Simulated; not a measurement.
**Br on Mo(110): change of the work function**

Aim: the work function of Mo(110) at several coverages of Br (hollow site), and the dipole that each adsorbate carries.

Main program and level: unnamed code; plane-wave DFT, PBE, built-in PAW.

## (1) The starting structure

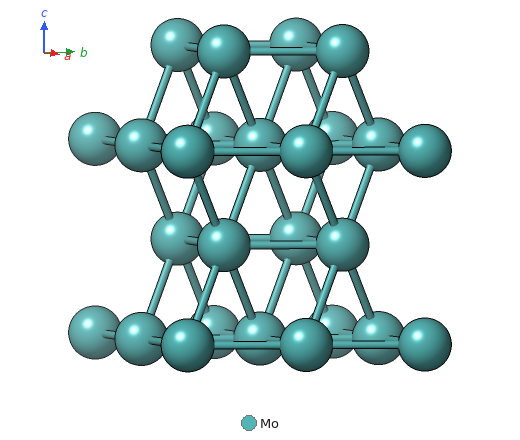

Start, viewed from the side, with the c axis up; molybdenum teal. 2×2×1 cells are drawn. Some periodic images of atoms are drawn too.

The cell holds 4 atoms: 4 Mo. Its edges and angles: a = 2.728 Å, b = 2.728 Å, c = 24.682 Å, α = 90.0°, β = 90.0°, γ = 70.5°. Vacuum lies along c.

## (2) The clean slab

The bare slab comes first, as the zero from which every change is counted. The two lowest layers are held at bulk places and the upper ones relax. The dipole correction removes the false field that a one-sided slab makes across the periodic vacuum, so each face gets a flat vacuum level of its own.

File input.yaml:

```yaml
crystal:
  lattice:
    - [2.2273863607, -1.575, 0.0]
    - [2.2273863607, 1.575, 0.0]
    - [0.0, 0.0, 24.6821590822]
  atoms:
    - { symbol: Mo, position: [0.0, 0.0, 0.3646358477] }
    - { symbol: Mo, position: [0.5, 0.5, 0.4548786159] }
    - { symbol: Mo, position: [0.0, 0.0, 0.5451213841] }
    - { symbol: Mo, position: [0.5, 0.5, 0.6353641523] }
kpoints:
  mp_grid: { grid: [12, 12, 1] }
hamiltonian:
  xc: pbe
scf:
  occupations: { method: fermi_dirac, width: 0.1 }
  convergence: { dr2_threshold: 1.0e-08 }
efield:
  axis: 3
  dipole_correction: true
  ramp_position: 0.97
  ramp_width: 0.06
relax:
  f_tol: 0.02
  max_steps: 60
  constraints: [{ sites: [0, 1] }]
output:
  write_potential: true
  write_density: true
  volumetric_format: npy
```

Command:

```
$ dft run input.yaml --threads 4 --pin off --max-ram 6144MiB --backend cpu --events-out ev --progress --plain --runs-dir out
```

Numbers of over 12 decimals in the logs are rounded to 6 here.

Output:

```text
Engine: dft, aarch64-unknown-linux-gnu
Pseudopotentials: kind: paw
Pseudopotential: Mo, paw, valence charge 14, recommended cutoff 420 eV (normal), Mo.paw
Functional definition: PBE
  parameter kappa = 0.804
  parameter beta = 0.066725
  exchange = pbe_x(kappa = kappa, mu = beta*pi^2/3)
  correlation = pbe_c(beta = beta)
Crystal: 4 atoms, lattice volume = 173.177 Å³
Basis set: ecut = 420 eV, 3445 PW (Γ), exchange–correlation on 40×40×360 points (8 copies of the dense FFT grid, shifted against one another)
Bands: 34, of which v1, the nominal top of the filled ones, is band 28 counted from 1 (27 counted from 0)
Symmetry: 4 space group operations
k-points: 43 of 144
Non-local potential: Mo, projectors of the file, l = 0: 3, l = 1: 2, l = 2: 2, l = 3: 1
PAW form: soft (Blöchl's): semilocal exchange-correlation on the pseudo side does not see the compensation charge
PAW one-centre angular grid: Mo, 590 points (default); XC on 64 Gauss nodes
Initial density: superposition of atomic densities (neutral atoms: chi_scale 0, normalization atom), corrected by the library's trained network
Initial wavefunctions: pseudopotential atomic-orbital guess
Functional: x = pbe(κ = 0.804, μ = 0.219515), c = pbe(β = 0.066725)
SCF iter   1: F=—  HF=-19821.647128 eV  |F-HF|=—  |Δ(HF+E_count)|=         —  Δρ=3.78e-3  dr2=1.40e-1  ethr=1.77e-3  p=-0.000 e·Å  D=-4.77e-14 V/Å  ΔV_dip=0.00 eV  dr2_dipole=1.17e-6  V_vac-E_F(+/−)=4.86/4.86 eV  ⟨swp⟩=8.9  Hψ=15645  notcnv=0  defer=5
efield: sawtooth ramp at fractional position 0.9700 (set: `efield.ramp_position`, or a place that a band, a saddle search or an elastic batch's reference lends), width 0.0600; the density the first Hamiltonian is built on has a dipole p = -0.000 e·Å; the dipole correction subtracts the counter field D = -4.77e-14 V/Å, which shifts the + side's vacuum level by +0.00 eV against the − side's; the planar-averaged density in the ramp window peaks in size at 1.4e-5 e/Å³
automatic band count: the SCF goes on with 40 bands, as 34 were too few: the levels above may hold too much charge
preconditioner: auto → LDOS  [metal: Δε(μ)=0.026 eV  Ē_g=5.170 eV  σ=0.100 eV  W_gap=0.07  n_scr=16 (ndim 8)  ℏωp=13.8 eV  f_vac=0.563  D(μ)=3.57/eV (n_scr^D=14)  β→1.0]
SCF iter   2: F=—  HF=-19821.643445 eV  |F-HF|=—  |Δ(HF+E_count)|=   3.68e-3  Δρ=1.93e-3  dr2=1.96e-2  ethr=2.50e-4  p=0.000 e·Å  D=4.94e-6 V/Å  ΔV_dip=-0.00 eV  dr2_dipole=1.04e-6  V_vac-E_F(+/−)=4.70/4.70 eV  ⟨swp⟩=2.1  Hψ=2763  notcnv=0  defer=21
SCF iter   3: F=—  HF=-19821.641435 eV  |F-HF|=—  |Δ(HF+E_count)|=   2.01e-3  Δρ=5.02e-4  dr2=1.45e-3  ethr=3.50e-5  p=0.000 e·Å  D=3.71e-6 V/Å  ΔV_dip=-0.00 eV  dr2_dipole=1.26e-7  V_vac-E_F(+/−)=4.72/4.72 eV  ⟨swp⟩=2.2  Hψ=2388  notcnv=0  defer=21
SCF iter   4: F=—  HF=-19821.641192 eV  |F-HF|=—  |Δ(HF+E_count)|=   2.43e-4  Δρ=1.36e-4  dr2=7.48e-5  ethr=2.60e-6  p=0.000 e·Å  D=1.73e-6 V/Å  ΔV_dip=-0.00 eV  dr2_dipole=3.25e-8  V_vac-E_F(+/−)=4.71/4.71 eV  ⟨swp⟩=3.0  Hψ=2598  notcnv=0  defer=21
SCF iter   5: F=—  HF=-19821.641218 eV  |F-HF|=—  |Δ(HF+E_count)|=   2.63e-5  Δρ=3.96e-5  dr2=6.14e-6  ethr=1.34e-7  p=0.000 e·Å  D=1.87e-7 V/Å  ΔV_dip=-0.00 eV  dr2_dipole=7.65e-10  V_vac-E_F(+/−)=4.70/4.70 eV  ⟨swp⟩=2.6  Hψ=2473  notcnv=0  defer=21
SCF iter   6: F=—  HF=-19821.641292 eV  |F-HF|=—  |Δ(HF+E_count)|=   7.41e-5  Δρ=1.55e-5  dr2=8.69e-7  ethr=1.10e-8  p=-0.000 e·Å  D=-9.80e-8 V/Å  ΔV_dip=0.00 eV  dr2_dipole=2.52e-12  V_vac-E_F(+/−)=4.70/4.70 eV  ⟨swp⟩=2.1  Hψ=2413  notcnv=0  defer=21
SCF iter   7: F=—  HF=-19821.641293 eV  |F-HF|=—  |Δ(HF+E_count)|=   4.78e-7  Δρ=4.02e-6  dr2=7.37e-8  ethr=1.55e-9  p=-0.000 e·Å  D=-1.26e-7 V/Å  ΔV_dip=0.00 eV  dr2_dipole=3.54e-11  V_vac-E_F(+/−)=4.69/4.69 eV  ⟨swp⟩=2.1  Hψ=2303  notcnv=0  defer=21
SCF iter   8: F=-19821.641293 eV  HF=-19821.641293 eV  |F-HF|=4.35e-9  |Δ(HF+E_count)|=   8.38e-8  Δρ=1.47e-6  dr2=6.61e-9  ethr=1.79e-11  p=-0.000 e·Å  D=-2.54e-8 V/Å  ΔV_dip=0.00 eV  dr2_dipole=1.82e-12  V_vac-E_F(+/−)=4.69/4.69 eV  ⟨swp⟩=10.7  Hψ=11443  notcnv=0
SCF 1 converged in 8 iterations: F = -19821.641293 eV  dr2 = 6.61e-9
  greatest PAW one-centre occupation: 0.998 electrons in one spin orbital (limit 2), on the Mo atom at site 0 (counted from 0), in its partial waves of l = 0
relax step   1: F+E_penalty+E_count = -19821.64129266 eV  Δ(F+E_penalty+E_count) = +0.000e0 eV  max|allowed force component| = 6.071e-1 eV/Å  Δτ_max = 0.0000 Å  (8 SCF iters, accepted)
Bands: 40, of which v1, the nominal top of the filled ones, is band 28 counted from 1 (27 counted from 0)
Initial density: handed on by an earlier stage of this run
Initial wavefunctions: those handed on with the density
iter 1 solved again at ethr=6.81e-4 eV; its pass at ethr=3.10e-3 eV (dr2=3.81e-1 eV) is discarded
SCF iter   1: F=—  HF=-19821.655298 eV  |F-HF|=—  |Δ(HF+E_count)|=         —  Δρ=9.01e-3  dr2=3.79e-1  ethr=6.81e-4  p=0.000 e·Å  D=7.10e-7 V/Å  ΔV_dip=-0.00 eV  dr2_dipole=2.16e-3  V_vac-E_F(+/−)=4.71/4.71 eV  ⟨swp⟩=1.6  Hψ=6582  notcnv=0  defer=26
efield: sawtooth ramp at fractional position 0.9700 (set: `efield.ramp_position`, or a place that a band, a saddle search or an elastic batch's reference lends), width 0.0600; the density the first Hamiltonian is built on has a dipole p = 0.000 e·Å; the dipole correction subtracts the counter field D = 7.10e-7 V/Å, which shifts the + side's vacuum level by -0.00 eV against the − side's; the planar-averaged density in the ramp window peaks in size at 3.6e-6 e/Å³
preconditioner: auto → LDOS  [metal: Δε(μ)=0.032 eV  Ē_g=5.280 eV  σ=0.100 eV  W_gap=0.08  n_scr=16 (ndim 8)  ℏωp=13.8 eV  f_vac=0.569  D(μ)=3.64/eV (n_scr^D=14)  β→1.0]
SCF iter   2: F=—  HF=-19821.637649 eV  |F-HF|=—  |Δ(HF+E_count)|=   1.76e-2  Δρ=4.01e-3  dr2=1.08e-1  ethr=6.78e-4  p=0.007 e·Å  D=7.44e-3 V/Å  ΔV_dip=-0.18 eV  dr2_dipole=1.22e-3  V_vac-E_F(+/−)=4.51/4.69 eV  ⟨swp⟩=2.3  Hψ=2710  notcnv=0  defer=26
SCF iter   3: F=—  HF=-19821.629265 eV  |F-HF|=—  |Δ(HF+E_count)|=   8.38e-3  Δρ=1.79e-3  dr2=1.82e-2  ethr=1.92e-4  p=0.006 e·Å  D=6.37e-3 V/Å  ΔV_dip=-0.16 eV  dr2_dipole=2.87e-4  V_vac-E_F(+/−)=4.55/4.71 eV  ⟨swp⟩=2.4  Hψ=3010  notcnv=0  defer=26
SCF iter   4: F=—  HF=-19821.625513 eV  |F-HF|=—  |Δ(HF+E_count)|=   3.75e-3  Δρ=4.20e-4  dr2=7.00e-4  ethr=3.26e-5  p=0.007 e·Å  D=7.29e-3 V/Å  ΔV_dip=-0.18 eV  dr2_dipole=1.75e-5  V_vac-E_F(+/−)=4.52/4.70 eV  ⟨swp⟩=3.0  Hψ=2790  notcnv=0  defer=26
[...]
SCF iter   2: F=—  HF=-19821.665867 eV  |F-HF|=—  |Δ(HF+E_count)|=   3.93e-3  Δρ=2.32e-3  dr2=4.41e-2  ethr=1.98e-4  p=0.006 e·Å  D=6.20e-3 V/Å  ΔV_dip=-0.15 eV  dr2_dipole=3.08e-3  V_vac-E_F(+/−)=4.55/4.71 eV  ⟨swp⟩=2.0  Hψ=2819  notcnv=0  defer=26
SCF iter   3: F=—  HF=-19821.662932 eV  |F-HF|=—  |Δ(HF+E_count)|=   2.93e-3  Δρ=8.29e-4  dr2=4.40e-3  ethr=7.87e-5  p=0.006 e·Å  D=6.03e-3 V/Å  ΔV_dip=-0.15 eV  dr2_dipole=6.38e-4  V_vac-E_F(+/−)=4.55/4.70 eV  ⟨swp⟩=2.0  Hψ=2289  notcnv=0  defer=26
SCF iter   4: F=—  HF=-19821.662281 eV  |F-HF|=—  |Δ(HF+E_count)|=   6.51e-4  Δρ=2.74e-4  dr2=4.17e-4  ethr=7.86e-6  p=0.005 e·Å  D=5.32e-3 V/Å  ΔV_dip=-0.13 eV  dr2_dipole=6.02e-5  V_vac-E_F(+/−)=4.57/4.70 eV  ⟨swp⟩=3.5  Hψ=3103  notcnv=0  defer=26
SCF iter   5: F=—  HF=-19821.662247 eV  |F-HF|=—  |Δ(HF+E_count)|=   3.44e-5  Δρ=7.82e-5  dr2=1.95e-5  ethr=7.44e-7  p=0.005 e·Å  D=5.03e-3 V/Å  ΔV_dip=-0.12 eV  dr2_dipole=1.52e-6  V_vac-E_F(+/−)=4.57/4.70 eV  ⟨swp⟩=2.5  Hψ=2528  notcnv=0  defer=26
SCF iter   6: F=—  HF=-19821.662255 eV  |F-HF|=—  |Δ(HF+E_count)|=   8.41e-6  Δρ=2.97e-5  dr2=1.83e-6  ethr=3.48e-8  p=0.005 e·Å  D=4.92e-3 V/Å  ΔV_dip=-0.12 eV  dr2_dipole=6.07e-9  V_vac-E_F(+/−)=4.57/4.70 eV  ⟨swp⟩=2.1  Hψ=2353  notcnv=0  defer=26
SCF iter   7: F=—  HF=-19821.662328 eV  |F-HF|=—  |Δ(HF+E_count)|=   7.26e-5  Δρ=1.27e-5  dr2=5.23e-7  ethr=3.28e-9  p=0.005 e·Å  D=4.84e-3 V/Å  ΔV_dip=-0.12 eV  dr2_dipole=2.79e-8  V_vac-E_F(+/−)=4.58/4.70 eV  ⟨swp⟩=2.2  Hψ=2457  notcnv=0  defer=26
SCF iter   8: F=—  HF=-19821.662328 eV  |F-HF|=—  |Δ(HF+E_count)|=   8.18e-8  Δρ=2.77e-6  dr2=3.21e-8  ethr=9.33e-10  p=0.005 e·Å  D=4.83e-3 V/Å  ΔV_dip=-0.12 eV  dr2_dipole=1.62e-9  V_vac-E_F(+/−)=4.58/4.70 eV  ⟨swp⟩=2.8  Hψ=3060  notcnv=0  defer=26
SCF iter   9: F=-19821.662328 eV  HF=-19821.662328 eV  |F-HF|=6.61e-9  |Δ(HF+E_count)|=   1.92e-8  Δρ=8.01e-7  dr2=1.26e-9  ethr=1.79e-11  p=0.005 e·Å  D=4.82e-3 V/Å  ΔV_dip=-0.12 eV  dr2_dipole=8.80e-14  V_vac-E_F(+/−)=4.58/4.70 eV  ⟨swp⟩=10.0  Hψ=11105  notcnv=0
SCF 3 converged in 9 iterations: F = -19821.662328 eV  dr2 = 1.26e-9
relax step   3: F+E_penalty+E_count = -19821.66232783 eV  Δ(F+E_penalty+E_count) = -2.104e-2 eV  max|allowed force component| = 1.718e-1 eV/Å  Δτ_max = 0.0695 Å  (9 SCF iters, accepted)
SCF iter   1: F=—  HF=-19821.663910 eV  |F-HF|=—  |Δ(HF+E_count)|=         —  Δρ=8.39e-4  dr2=3.50e-3  ethr=6.23e-5  p=0.005 e·Å  D=4.82e-3 V/Å  ΔV_dip=-0.12 eV  dr2_dipole=1.17e-4  V_vac-E_F(+/−)=4.57/4.69 eV  ⟨swp⟩=2.4  Hψ=3395  notcnv=0  defer=26
efield: sawtooth ramp at fractional position 0.9700 (set: `efield.ramp_position`, or a place that a band, a saddle search or an elastic batch's reference lends), width 0.0600; the density the first Hamiltonian is built on has a dipole p = 0.005 e·Å; the dipole correction subtracts the counter field D = 4.82e-3 V/Å, which shifts the + side's vacuum level by -0.12 eV against the − side's; the planar-averaged density in the ramp window peaks in size at 4.2e-6 e/Å³
preconditioner: auto → LDOS  [metal: Δε(μ)=0.010 eV  Ē_g=5.198 eV  σ=0.100 eV  W_gap=0.02  n_scr=16 (ndim 8)  ℏωp=13.8 eV  f_vac=0.567  D(μ)=3.47/eV (n_scr^D=14)  β→1.0]
SCF iter   2: F=—  HF=-19821.663782 eV  |F-HF|=—  |Δ(HF+E_count)|=   1.29e-4  Δρ=4.26e-4  dr2=1.37e-3  ethr=6.24e-6  p=0.004 e·Å  D=4.06e-3 V/Å  ΔV_dip=-0.10 eV  dr2_dipole=2.10e-5  V_vac-E_F(+/−)=4.60/4.70 eV  ⟨swp⟩=2.0  Hψ=2569  notcnv=0  defer=26
SCF iter   3: F=—  HF=-19821.663686 eV  |F-HF|=—  |Δ(HF+E_count)|=   9.57e-5  Δρ=1.70e-4  dr2=1.67e-4  ethr=2.44e-6  p=0.004 e·Å  D=4.18e-3 V/Å  ΔV_dip=-0.10 eV  dr2_dipole=3.14e-6  V_vac-E_F(+/−)=4.59/4.69 eV  ⟨swp⟩=2.0  Hψ=2242  notcnv=0  defer=26
SCF iter   4: F=—  HF=-19821.663652 eV  |F-HF|=—  |Δ(HF+E_count)|=   3.40e-5  Δρ=4.02e-5  dr2=5.53e-6  ethr=2.98e-7  p=0.004 e·Å  D=4.07e-3 V/Å  ΔV_dip=-0.10 eV  dr2_dipole=5.64e-7  V_vac-E_F(+/−)=4.60/4.70 eV  ⟨swp⟩=3.4  Hψ=3040  notcnv=0  defer=26
SCF iter   5: F=—  HF=-19821.663725 eV  |F-HF|=—  |Δ(HF+E_count)|=   7.28e-5  Δρ=1.23e-5  dr2=5.70e-7  ethr=9.88e-9  p=0.004 e·Å  D=3.99e-3 V/Å  ΔV_dip=-0.10 eV  dr2_dipole=4.14e-8  V_vac-E_F(+/−)=4.60/4.70 eV  ⟨swp⟩=2.7  Hψ=2634  notcnv=0  defer=26
SCF iter   6: F=—  HF=-19821.663725 eV  |F-HF|=—  |Δ(HF+E_count)|=   2.09e-7  Δρ=3.79e-6  dr2=5.80e-8  ethr=1.02e-9  p=0.004 e·Å  D=3.95e-3 V/Å  ΔV_dip=-0.10 eV  dr2_dipole=2.21e-9  V_vac-E_F(+/−)=4.60/4.70 eV  ⟨swp⟩=2.3  Hψ=2338  notcnv=0  defer=26
SCF iter   7: F=-19821.663725 eV  HF=-19821.663725 eV  |F-HF|=3.94e-9  |Δ(HF+E_count)|=   3.95e-8  Δρ=1.56e-6  dr2=8.46e-9  ethr=1.79e-11  p=0.004 e·Å  D=3.94e-3 V/Å  ΔV_dip=-0.10 eV  dr2_dipole=2.54e-10  V_vac-E_F(+/−)=4.60/4.70 eV  ⟨swp⟩=10.8  Hψ=11522  notcnv=0
SCF 4 converged in 7 iterations: F = -19821.663725 eV  dr2 = 8.46e-9
relax step   4: F+E_penalty+E_count = -19821.66372504 eV  Δ(F+E_penalty+E_count) = -1.397e-3 eV  max|allowed force component| = 6.160e-3 eV/Å  Δτ_max = 0.0105 Å  (7 SCF iters, accepted)
NSCF: frozen V_eff on 43 k-points
the band table was solved once a step of the walk had ended and its energy, with any forces and stress, was formed, with the checks that follow a solve (8311 applications of the Hamiltonian). They found nothing against the state; the energy, forces and stress were not computed again (output.eigenvalues in the input reference)
SCF converged after 7 iterations
Free energy (F): -19821.663725 eV
Harris-Foulkes:  -19821.663725 eV  (|F-HF|=3.94e-9)
Internal energy: -19821.546906 eV  (E = F + TS)
E sigma→0 (E₀):  -19821.605316 eV
Entropy (-TS):   -0.116819 eV (-29.205 meV/atom)
Fermi energy:    4.749028 eV
Dipole field:    D = 0.003959 V/Å  (p = 0.003789 e·Å, saw-weighted, corrected)
Work function:   Φ+ = 4.5981 eV   Φ− = 4.6959 eV
Levels:          The Fermi level and band energies are counted from a zero that moves with the ramp; work functions are not
--- Per-component energies (eV) ---
  E_band       = -1128.803111
  E_kinetic    = 1758.636080
  E_local      = -73076.345041  (includes V_loc(G=0)·N_el)
  E_nonlocal   = 573.008628
  E_hartree    = 35551.715061
  E_xc         = -730.509319
  E_vxc        = -911.323819  (∫ρ·V_xc dr)
  E_paw        = -12805.328644  (= ΣΔE_a)
  E_vpaw       = -576.218630  (= ΣTr[D̂ρ^β])
  E_aug_tail   = 0.000170  (compensation charges beyond the density's cutoff)
  E_efield     = 0.000007  (sawtooth field / dipole correction)
  E_vefield    = 0.002053  (∫n·V_field dr)
  E_ewald      = 28907.276150
  E_smearing   = -0.116819  (= −TS)
  E_closure    = -0.000000  (closes the sum)
  Σ components = -19821.663725   (vs F -19821.663725, Δ=0.00e0)
--- Forces (eV/Å), atoms counted from 1 ---
  atom   1  Mo     0.00000000     0.00000000     0.48968418
  atom   2  Mo     0.00000000    -0.00000000    -0.48732710
  atom   3  Mo     0.00000000    -0.00000000    -0.00615965
  atom   4  Mo     0.00000000     0.00000000     0.00374722
  max |Σ_I F_I| component: 5.54e-5 eV/Å
--- Band table (eV; the first three rows and the last of 43) ---
  k-point 0: bands = [... 24 lower, 3.2679, 3.3587, 3.5222, 3.7666, 4.8655, 5.1015, 5.8499, 5.9160, ... 8 higher]
  k-point 1: bands = [... 24 lower, 3.1262, 3.2374, 3.5562, 3.9741, 4.5550, 5.1890, 5.4643, 5.7715, ... 8 higher]
  k-point 2: bands = [... 24 lower, 2.9540, 3.0742, 3.7021, 3.9784, 4.4501, 4.6794, 5.6510, 5.7078, ... 8 higher]
  k-point 42: bands = [... 24 lower, 3.2412, 5.2680, 5.2859, 5.5507, 5.7353, 6.1980, 7.4154, 7.7054, ... 8 higher]
--- Relaxed structure (4 steps of the walk, 3 accepted, 0 SCFs on fresh bases) ---
  F+E_penalty+E_count = -19821.66372504 eV   max|allowed force component| = 6.160e-3 eV/Å
  atoms:
    - { symbol: Mo, position: [0.0, 0.0, 0.364636] }
    - { symbol: Mo, position: [0.500000, 0.500000, 0.454879] }
    - { symbol: Mo, position: [-3.918100186470955e-19, 3.918100186470955e-19, 0.546022] }
    - { symbol: Mo, position: [0.500000, 0.500000, 0.632974] }
```

Run time: 23 s. Hardware: 4 threads of Arm Neoverse V2, shared host; peak memory 0.55 GiB.

The steps of the relaxation:

| step | energy less that of the first step (eV) | largest force component (eV/Å) |
| --- | --- | --- |
| 1 | 0.0000 | 0.6071 |
| 2 | 0.0156 | 0.8030 |
| 3 | -0.0210 | 0.1718 |
| 4 | -0.0224 | 0.0062 |

Relaxation step 2 was tried and not accepted.

Forces are held to the 4 operations that the run works with; a distortion that breaks them can't arise in this run.

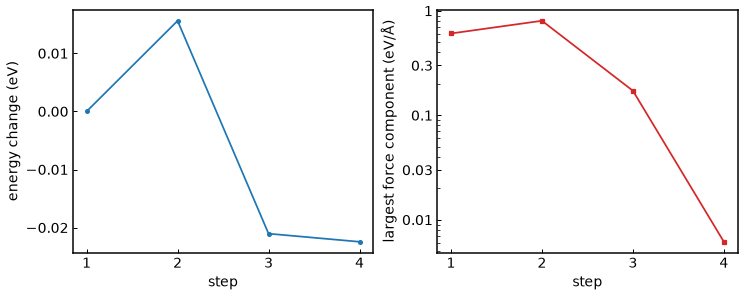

Energy and largest force along the relaxation.

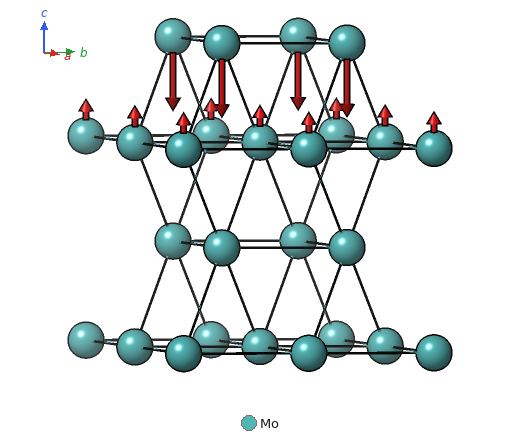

Displacements in the relaxation, exaggerated; the longest in the cell stands for 0.06 Å. 2×2×1 cells are drawn. Some periodic images of atoms are drawn too.

The atoms that moved most (Å):

| atom | dx | dy | dz | length |
| --- | --- | --- | --- | --- |
| Mo4 | 0.000 | 0.000 | -0.059 | 0.059 |
| Mo3 | 0.000 | 0.000 | 0.022 | 0.022 |

The relaxed structure:

```cif
data_structure
_symmetry_space_group_name_H-M 'P 1'
_symmetry_Int_Tables_number 1
_cell_length_a 2.7280
_cell_length_b 2.7280
_cell_length_c 24.6822
_cell_angle_alpha 90.000
_cell_angle_beta 90.000
_cell_angle_gamma 70.529
_cell_volume 173.18
loop_
_atom_site_label
_atom_site_type_symbol
_atom_site_fract_x
_atom_site_fract_y
_atom_site_fract_z
_atom_site_occupancy
Mo1 Mo 0.00000 0.00000 0.36464 1
Mo2 Mo 0.50000 0.50000 0.45488 1
Mo3 Mo 0.00000 0.00000 0.54602 1
Mo4 Mo 0.50000 0.50000 0.63297 1
```

This step gave:

| Item | Value |
| --- | --- |
| energy at zero smearing | -19821.6053 eV |
| work function, upper face | 4.598 eV |
| work function, lower face | 4.696 eV |
| dipole along the normal | 0.003789 e·Å |
| step between the vacuum levels | -0.09771 eV |

Running mean over 2.227 Å of the planar mean; the ramp of the sawtooth is left out. Table of electron's electrostatic potential energy less the Fermi level by z:

| z (Å) | electron's electrostatic potential energy less the Fermi level (eV) |
| --- | --- |
| 4 | 4.69 |
| 5 | 4.68 |
| 6 | 4.55 |
| 7 | 3.21 |
| 8 | -5.98 |
| 9 | -12.4 |
| 10 | -12.7 |
| 11 | -12.9 |
| 12 | -12.7 |
| 13 | -12.8 |
| 14 | -13.4 |
| 15 | -13.3 |
| 16 | -11.5 |
| 17 | -1.49 |
| 18 | 3.99 |
| 19 | 4.54 |
| 20 | 4.59 |
| 21 | 4.60 |

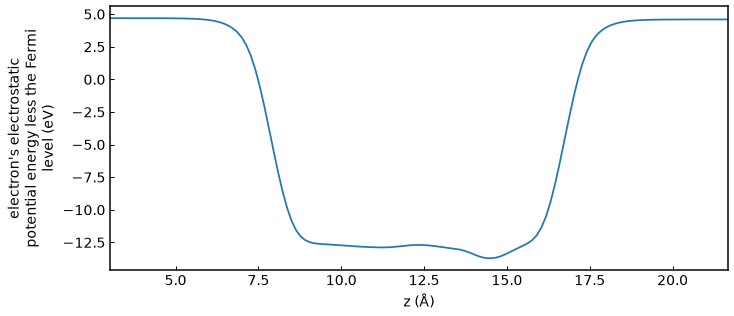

Electron's electrostatic potential energy less the Fermi level, plotted against z.

The relaxation took 4 steps and lowered the energy by 0.022 eV; the largest force on the free atoms ends at 0.0062 eV/Å.

The work function of the upper face is 4.60 eV.

(Part 1 of 3 ends here.)

[Logs are printed without paths, hosts, clocks, repeated set-up lines and the standing remarks that a program may print on its own settings, such as how far it seeks lower states.]

[Hosts, paths, dates, database ids (printed as entryN), source tags and the programs' standing remarks are cut or masked in the printed files.]

[Maps of the electrostatic potential energy from the program leave out the sawtooth potential of an applied field or a dipole correction, so their vacuum need not be flat; planar profiles and work functions include it.]
